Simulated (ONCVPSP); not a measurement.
Input of ONCVPSP 4.0.1:

```
# ATOM AND REFERENCE CONFIGURATION
# atsym  z   nc   nv     iexc    psfile
  Ge 32.00    5    3  -116133      upf
#
#   n    l    f
    1    0    2.00
    2    0    2.00
    2    1    6.00
    3    0    2.00
    3    1    6.00
    3    2   10.00
    4    0    2.00
    4    1    0.50
#
# PSEUDOPOTENTIAL AND OPTIMIZATION
# lmax
    3
#
#   l,   rc,      ep,       ncon, nbas, qcut
    0    1.40    0.00    4    7    5.90
    1    2.05    0.00    4    8    4.10
    2    0.95    0.00    4    8   17.20
    3    1.80    0.20    3    7    5.70
#
# LOCAL POTENTIAL
# lloc, lpopt,  rc(5),   dvloc0
    4    5    0.85   -1.00
#
# VANDERBILT-KLEINMAN-BYLANDER PROJECTORs
# l, nproj, debl
    0    2    2.60
    1    2    3.80
    2    2    2.30
    3    2    2.20
#
# MODEL CORE CHARGE
# icmod, fcfact, rcfact
    0    0.00    0.00
#
# LOG DERIVATIVE ANALYSIS
# epsh1, epsh2, depsh
   -3.00    5.00    0.02
#
# OUTPUT GRID
# rlmax, drl
    6.00    0.01
#
# TEST CONFIGURATIONS
# ncnf
    4
# nvcnf
#   n    l    f
    3
    3    2   10.00
    4    0    2.00
    4    1    2.00
#
    3
    3    2   10.00
    4    0    2.00
    4    1    1.00
#
    3
    3    2   10.00
    4    0    2.00
    4    1    0.00
#
    3
    3    2   10.00
    4    0    0.00
    4    1    4.00
#
```

Launched with:
```bash
oncvpsp.x < Ge.dat > Ge.out
```

Functional and relativity: PBEsol, scalar-relativistic.

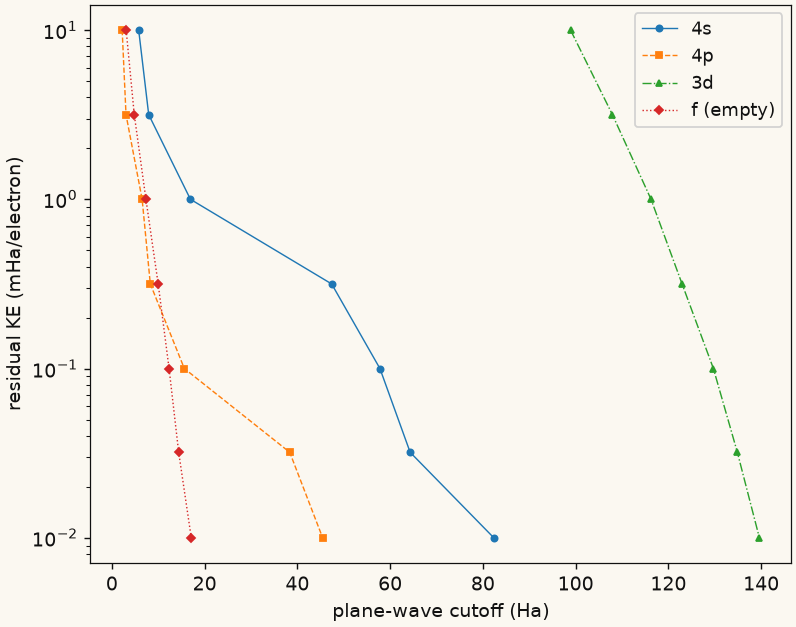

Residual kinetic energy of the pseudo-waves (the first of each channel, and further valence shells) beyond the plane-wave cutoff, as the generator prints it.

At which cutoff does each wave reach 1 mHa per electron?

3d: 116 Ha; 4s: 17 Ha; f (empty): 7.3 Ha; 4p: 6.5 Ha.

Which wave is the hardest at 1 mHa per electron, and which settings govern it?

3d, with rc = 0.95 bohr and qcut = 17.2 1/bohr. The optimisation minimises, but can't always remove, the kinetic energy above qcut²/2 = 147.9 Ha, and a larger rc would as a rule soften the wave at some cost in transferability.

Which cutoffs does the potential need for its occupied states?

116 Ha for 1 mHa and 130 Ha for 0.1 mHa per electron. The first is set by 3d.

The potential isn't sound: its ghost test gives GHOST(-) flagged for s at -142.3 eV; GHOST(+) flagged for p at 104.9 eV, f at 90.9 eV.

Time and hardware: the ONCVPSP run behind this took 4.3 s (wall time) on one thread (processor not recorded).
